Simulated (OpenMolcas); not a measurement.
## Run report: CuH10O5 (charge +2), excited-state calculation (part 1 of 4)

CuH10O5, charge +2, multiplicity 2, computed with MC-PDFT (ftrevPBE)/ANO-R1, sfX2C (OpenMolcas 26.06).

The geometry comes from this level: GFN2-xTB.

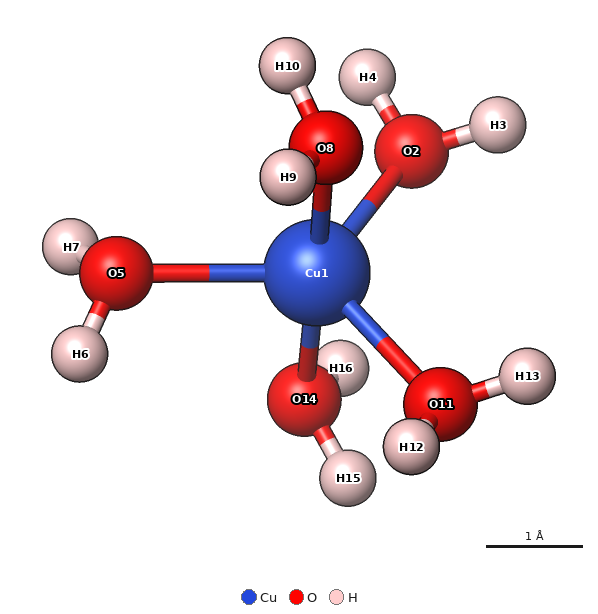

*The structure (ball-and-stick view, seen at a tilt; atoms are numbered from 1 in the order of the input). Sticks mark near contacts.*

## Input file
```
* CuH10O5 MC-PDFT

&GATEWAY
  BasisSet
  Cu.ANO-R1....
  Cu1 0.035720 0.008410 -0.025700 angstrom
  End of Basis
  BasisSet
  O.ANO-R1....
  O2 -0.101250 -0.140190 2.081700 angstrom
  O5 1.885600 0.000330 -1.021680 angstrom
  O8 0.093420 1.976470 -0.015490 angstrom
  O11 -1.843150 -0.065100 -0.998680 angstrom
  O14 -0.002780 -1.954150 -0.081770 angstrom
  End of Basis
  BasisSet
  H.ANO-R1....
  H3 -0.866030 0.270570 2.505590 angstrom
  H4 0.673770 0.065730 2.620070 angstrom
  H6 1.869900 -0.363190 -1.917650 angstrom
  H7 2.595830 -0.453790 -0.547620 angstrom
  H9 0.156960 2.376800 -0.894210 angstrom
  H10 0.809870 2.353010 0.514670 angstrom
  H12 -1.904390 0.236100 -1.914340 angstrom
  H13 -2.593910 0.310900 -0.520720 angstrom
  H15 -0.763520 -2.276850 -0.587550 angstrom
  H16 -0.046040 -2.345060 0.803380 angstrom
  End of Basis
  RICD
  Finite
  RX2C

&SEWARD

&RASSCF
  FileOrb=$CurrDir/step2.RasOrb
  Spin=2
  Nactel=9 0 0
  Inactive=34
  Ras2=5
  CIRoot=5 5 1
  OrbListing=Nothing

&MCPDFT
  KSDFT=FT:revPBE
```

Machine: 1 thread of Arm Neoverse V1, 24 GiB of memory available, shared host.

Launched with:
```bash
export MOLCAS_MEM=1860
pymolcas step6.input > step6.log
```

## The program's output
```
--- Start Module: gateway ---

                                              &GATEWAY

                       available to each process: 1.9 GB of memory, 1 thread

++    Symmetry information:
      ---------------------

                    Character Table for C1

                             E
                    a        1  x, y, xy, Rz, z, xz, Ry, yz, Rx, I
--

++    Basis set information:
      ----------------------

      Basis set label: CU.ANO-R...5S3P2D1F.

      Electronic valence basis set:
      ------------------
      Associated Effective Charge  29.000000 au
      Associated Actual Charge     29.000000 au
      Nuclear Model: Finite nucleus - Gaussian distribution
        Gaussian exponent, Xi/bohr**(-2):  2.76660E+08

      Shell  nPrim  nBasis  Cartesian Spherical Contaminant
         s      21       5        X
         p      13       3        X
         d       9       2                 X
         f       5       1                 X

      Basis set label: O.ANO-R...3S2P1D.

      Electronic valence basis set:
      ------------------
      Associated Effective Charge   8.000000 au
      Associated Actual Charge      8.000000 au
      Nuclear Model: Finite nucleus - Gaussian distribution
        Gaussian exponent, Xi/bohr**(-2):  5.86314E+08

      Shell  nPrim  nBasis  Cartesian Spherical Contaminant
         s      13       3        X
         p       8       2        X
         d       4       1                 X

      Basis set label: H.ANO-R...2S1P.

      Electronic valence basis set:
      ------------------
      Associated Effective Charge   1.000000 au
      Associated Actual Charge      1.000000 au
      Nuclear Model: Finite nucleus - Gaussian distribution
        Gaussian exponent, Xi/bohr**(-2):  2.12482E+09

      Shell  nPrim  nBasis  Cartesian Spherical Contaminant
         s       7       2        X
         p       4       1        X
--

++    Molecular structure info:
      -------------------------

                    ************************************************
                    **** Cartesian Coordinates / bohr, angstrom ****
                    ************************************************

     Center  Label                x              y              z                     x              y              z
        1      CU1              0.067501       0.015893      -0.048566              0.035720       0.008410      -0.025700
        2      O2              -0.191335      -0.264921       3.933843             -0.101250      -0.140190       2.081700
        3      O5               3.563268       0.000624      -1.930695              1.885600       0.000330      -1.021680
        4      O8               0.176538       3.734987      -0.029272              0.093420       1.976470      -0.015490
        5      O11             -3.483049      -0.123021      -1.887232             -1.843150      -0.065100      -0.998680
        6      O14             -0.005253      -3.692808      -0.154523             -0.002780      -1.954150      -0.081770
        7      H3              -1.636560       0.511303       4.734879             -0.866030       0.270570       2.505590
        8      H4               1.273241       0.124212       4.951215              0.673770       0.065730       2.620070
        9      H6               3.533599      -0.686330      -3.623833              1.869900      -0.363190      -1.917650
       10      H7               4.905408      -0.857539      -1.034852              2.595830      -0.453790      -0.547620
       11      H9               0.296611       4.491501      -1.689812              0.156960       2.376800      -0.894210
       12      H10              1.530432       4.446544       0.972585              0.809870       2.353010       0.514670
       13      H12             -3.598776       0.446164      -3.617578             -1.904390       0.236100      -1.914340
       14      H13             -4.901779       0.587516      -0.984018             -2.593910       0.310900      -0.520720
       15      H15             -1.442844      -4.302623      -1.110309             -0.763520      -2.276850      -0.587550
       16      H16             -0.087003      -4.431521       1.518168             -0.046040      -2.345060       0.803380

                    *************************************************
                    **** InterNuclear Distances / bohr, angstrom ****
                    *************************************************

     Atom centers         bohr        angstrom
    8 H4        2 O2      1.825226        0.965868
   13 H12       5 O11
    7 H3        2 O2      1.825611        0.966072
   14 H13       5 O11     1.825775        0.966159
    9 H6        3 O5      1.827430        0.967034
   10 H7        3 O5      1.827654        0.967153
   12 H10       4 O8      1.828404        0.967550
   11 H9        4 O8      1.828695        0.967704
   16 H16       6 O14     1.830376        0.968593
   15 H15       6 O14     1.830865        0.968852
   12 H10      11 H9      2.934739        1.552997
   10 H7        9 H6      2.934961        1.553115
   14 H13      13 H12     2.941673        1.556666
    8 H4        7 H3      2.943396        1.557578
   16 H16      15 H15     2.960373        1.566562
    6 O14       1 CU1     3.710927        1.963738
    4 O8        1 CU1     3.720742        1.968932
    3 O5        1 CU1     3.970268        2.100975
    2 O2        1 CU1     4.000679        2.117068
    5 O11       1 CU1     4.000799        2.117132
   15 H15       1 CU1     4.696596        2.485332
   15 H15       5 O11     4.715413        2.495289
   16 H16       1 CU1     4.717840        2.496574
   11 H9        1 CU1     4.772552        2.525526
   12 H10       1 CU1     4.776358        2.527540
   16 H16       2 O2      4.817357        2.549236
   10 H7        1 CU1     5.014079        2.653336
    9 H6        1 CU1     5.028865        2.661161
   14 H13       1 CU1     5.088769        2.692861
    7 H3        1 CU1     5.102019        2.699872
   13 H12       1 CU1     5.134644        2.717136
    8 H4        1 CU1     5.144254        2.722222
    6 O14       5 O11     5.276431        2.792167
    6 O14       2 O2      5.338518        2.825022
    4 O8        3 O5      5.388025        2.851220
    6 O14       3 O5      5.434204        2.875657
   11 H9        3 O5      5.558511        2.941437
    5 O11       4 O8      5.632834        2.980767
    4 O8        2 O2      5.642772        2.986026
--

            Nuclear Potential Energy            563.25186382 au

--- Stop Module: gateway /rc=_RC_ALL_IS_WELL_ ---
--- Module gateway spent 2 seconds ---

--- Start Module: seward ---

                                              &SEWARD

                       available to each process: 1.9 GB of memory, 1 thread

               SEWARD will generate:
                  Multipole Moment integrals up to order  2
                  Kinetic Energy integrals
                  Nuclear Attraction integrals (finite nuclei - Gaussian type)
                  One-Electron Hamiltonian integrals
                  Velocity integrals
                  Relativistic X2C integrals
                  Orbital angular momentum around (  0.0332  -0.0274  -0.0263 )
                  Velocity quadrupole around (  0.0332  -0.0274  -0.0263 )
                  Atomic mean-field integrals
                  RI decomposed two-electron repulsion integrals stored Cholesky style
                   - acCD auxiliary basis
                   - CD Threshold:   1.00E-04

                   Integrals are discarded if absolute value <: 1.00E-14
                   Integral cutoff threshold is set to       <: 1.00E-16

            Nuclear Potential Energy            563.25186382 au

      Basis set specifications :
      Symmetry species         a
      Basis functions          151

--- Stop Module: seward /rc=_RC_ALL_IS_WELL_ ---
--- Module seward spent 11 seconds ---

--- Start Module: rasscf ---

                                              &RASSCF

                       available to each process: 1.9 GB of memory, 1 thread

      Header of the ONEINT file:
      --------------------------

      OrdInt status: non-squared

      Cartesian coordinates in angstrom:
      -----------------------------------------------------
      No.  Label        X            Y            Z
      -----------------------------------------------------
       1   CU1        0.03572000   0.00841000  -0.02570000
       2   O2        -0.10125000  -0.14019000   2.08170000
       3   O5         1.88560000   0.00033000  -1.02168000
       4   O8         0.09342000   1.97647000  -0.01549000
       5   O11       -1.84315000  -0.06510000  -0.99868000
       6   O14       -0.00278000  -1.95415000  -0.08177000
       7   H3        -0.86603000   0.27057000   2.50559000
       8   H4         0.67377000   0.06573000   2.62007000
       9   H6         1.86990000  -0.36319000  -1.91765000
      10   H7         2.59583000  -0.45379000  -0.54762000
      11   H9         0.15696000   2.37680000  -0.89421000
      12   H10        0.80987000   2.35301000   0.51467000
      13   H12       -1.90439000   0.23610000  -1.91434000
      14   H13       -2.59391000   0.31090000  -0.52072000
      15   H15       -0.76352000  -2.27685000  -0.58755000
      16   H16       -0.04604000  -2.34506000   0.80338000
      -----------------------------------------------------
      Nuclear repulsion energy =  563.25186382

++    Wave function specifications:
      -----------------------------

      Number of closed shell electrons          68
      Number of electrons in active shells       9
      Max number of holes in RAS1 space          0
      Max nr of electrons in RAS3 space          0
      Number of inactive orbitals               34
      Number of active orbitals                  5
      Number of secondary orbitals             112
      Spin quantum number                      0.5
      State symmetry                             1
--

++    Orbital specifications:
      -----------------------

      Symmetry species                           1
                                                 a
      Frozen orbitals                            0
      Inactive orbitals                         34
      Active orbitals                            5
      RAS1 orbitals                              0
      RAS2 orbitals                              5
      RAS3 orbitals                              0
      Secondary orbitals                       112
      Deleted orbitals                           0
      Number of basis functions                151
--

++    CI expansion specifications:
      ----------------------------

      Number of CSFs                             5
      Number of determinants                     5
      Number of root(s) required                 5
      Root chosen for geometry opt.              5
      CI roots used                              1     2     3     4     5
      weights                                0.200 0.200 0.200 0.200 0.200
      highest root included in the CI            5
      max. size of the explicit Hamiltonian      5
--

++    Optimization specifications:
      ----------------------------

      RASSCF algorithm: LK RI/DF
      Maximum number of macro iterations       200
      Maximum number of SX iterations          100
      Threshold for RASSCF energy            1.000E-08
      Threshold for max MO rotation          1.000E-01
      Threshold for max BLB element          1.000E-04
      Level shift parameter                  5.000E-01
      Make Quasi-Newton update
--

      The MO-coefficients are taken from the file:
      step2.RasOrb
      Title: RASSCF average (pseudo-natural) orbitals

      Total molecular charge    2.00

      ************************************************************************************************************************
      *                                            Wave function control section                                             *
      ************************************************************************************************************************

                                         RASSCF iterations: Energy and convergence statistics
                                         ----------------------------------------------------

          iter iter root      energy       change     param      element    value   shift minimum  type update hh:mm:ss
 Nr of preliminary CI iterations:   1
      Total energies have been shifted. Add                -2000.00 au
        1   1    3    0   -33.24864643    0.00E+00   1.31E-06   33  43 1  3.55E-06   0.61   0.00    SX    NO    0:00:02
        2   1    3    0   -33.24864643   -9.09E-11   7.94E-07   32  41 1 -2.11E-06   0.61   0.00    SX    NO    0:00:01
        3   1    3    0   -33.24864643   -4.55E-11  -5.57E-07   32  41 1 -1.48E-06   0.61   0.00    SX    NO    0:00:01
        4   1    2    0   -33.24864643   -2.27E-12   3.86E-07   32  41 1 -1.02E-06   0.61   0.00    SX    NO    0:00:01
      Convergence after  4 iterations
        5   1    2    0   -33.24864643   -1.34E-11   3.86E-07   32  41 1 -7.17E-07   0.61   0.00    SX    NO    0:00:01

      ************************************************************************************************************************
                                                      Wave function printout:
                       occupation of active orbitals, and spin coupling of open shells (u,d: Spin up or down)
      ************************************************************************************************************************

      Note: transformation to natural orbitals
      has been made, which may change the order of the CSFs.

      printout of CI-coefficients larger than  0.05 for root  1
      energy=   -2033.275509
      conf/sym  11111     Coeff  Weight
             1  2222u   0.46365 0.21497
             2  222u2  -0.44784 0.20056
             3  22u22  -0.51690 0.26719
             4  2u222   0.46089 0.21242
             5  u2222   0.32383 0.10486

      printout of CI-coefficients larger than  0.05 for root  2
      energy=   -2033.244020
      conf/sym  11111     Coeff  Weight
             1  2222u  -0.79304 0.62891
             2  222u2  -0.09603 0.00922
             4  2u222   0.27978 0.07827
             5  u2222   0.53052 0.28145

      printout of CI-coefficients larger than  0.05 for root  3
      energy=   -2033.243375
      conf/sym  11111     Coeff  Weight
             1  2222u   0.36714 0.13479
             2  222u2   0.60152 0.36182
             3  22u22   0.25290 0.06396
             5  u2222   0.66204 0.43830

      printout of CI-coefficients larger than  0.05 for root  4
      energy=   -2033.241583
      conf/sym  11111     Coeff  Weight
             1  2222u   0.09625 0.00926
             2  222u2  -0.57811 0.33421
             3  22u22   0.26043 0.06782
             4  2u222  -0.65137 0.42429
             5  u2222   0.40548 0.16442

      printout of CI-coefficients larger than  0.05 for root  5
      energy=   -2033.238745
      conf/sym  11111     Coeff  Weight
             1  2222u  -0.10985 0.01207
             2  222u2   0.30690 0.09419
             3  22u22  -0.77388 0.59889
             4  2u222  -0.53281 0.28388
             5  u2222   0.10476 0.01097

      Natural orbitals and occupation numbers for root  1
      sym 1:   2.000000   1.000000   2.000000   2.000000   2.000000

      Natural orbitals and occupation numbers for root  2
      sym 1:   2.000000   2.000000   2.000000   2.000000   1.000000

      Natural orbitals and occupation numbers for root  3
      sym 1:   1.000000   2.000000   2.000000   2.000000   2.000000

      Natural orbitals and occupation numbers for root  4
      sym 1:   2.000000   1.000000   2.000000   2.000000   2.000000

      Natural orbitals and occupation numbers for root  5
      sym 1:   2.000000   2.000000   1.000000   2.000000   2.000000

      ************************************************************************************************************************
      *                                                    Final results                                                     *
      ************************************************************************************************************************

++    Final optimization conditions:
      ------------------------------

      Average CI energy                           -2033.24864643
      RASSCF energy for state  5                  -2033.23874484
      Super-CI energy                                -0.00000000
      RASSCF energy change                           -0.00000000
      Max change in MO coefficients              -2.449E-07
      Max non-diagonal density matrix element     3.855E-07
      Maximum BLB matrix element                 -7.171E-07
      (orbital pair  32,  41 in symmetry   1)
      Norm of electronic gradient            1.631E-01
--

      Final state energy(ies):
      ------------------------
```

Run time: the OpenMolcas run behind this (16 atoms in its input) took 53 s of wall time on one thread of Arm Neoverse V1. The machine was shared with other jobs, which can slow a run.
